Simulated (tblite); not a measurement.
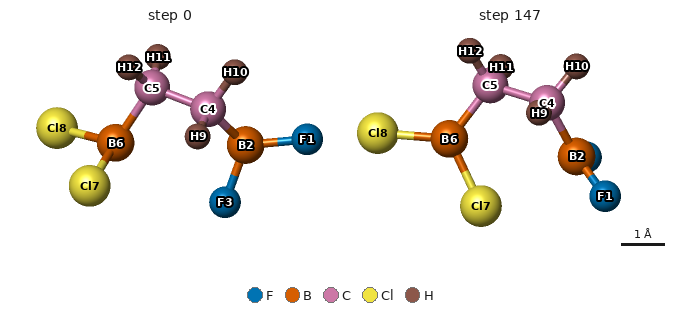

The structure of C2H4B2Cl2F2 before (left) and after (right) a relaxation, at one scale.

A ball-and-stick model, seen at a tilt.

Level of theory: GFN2-xTB geometry optimisation, gas phase (tblite 0.8.0). 

> Summarise the run.

After 147 geometry steps the energy has fallen by 1.999 eV. The atom that moves furthest after the best rigid fit is F1 (1.87 Å). Largest moves by element: F 1.87 Å, Cl 1.78 Å, H 0.61 Å, B 0.53 Å, C 0.17 Å. Among the contacts that change: B2–Cl7 4.041 → 2.513 Å, B6–Cl8 1.865 → 1.704 Å, B6–Cl7 1.874 → 1.730 Å, F1–B2 1.450 → 1.323 Å. Among the angles between lasting bonds that change: C5–B6–Cl8 115.2° → 123.7°, F1–B2–C4 114.5° → 122.6°, Cl7–B6–Cl8 112.0° → 119.5°. The run took 3.4 s on 1 thread of Intel(R) Xeon(R) Processor @ 2.50GHz, with other jobs on the host.
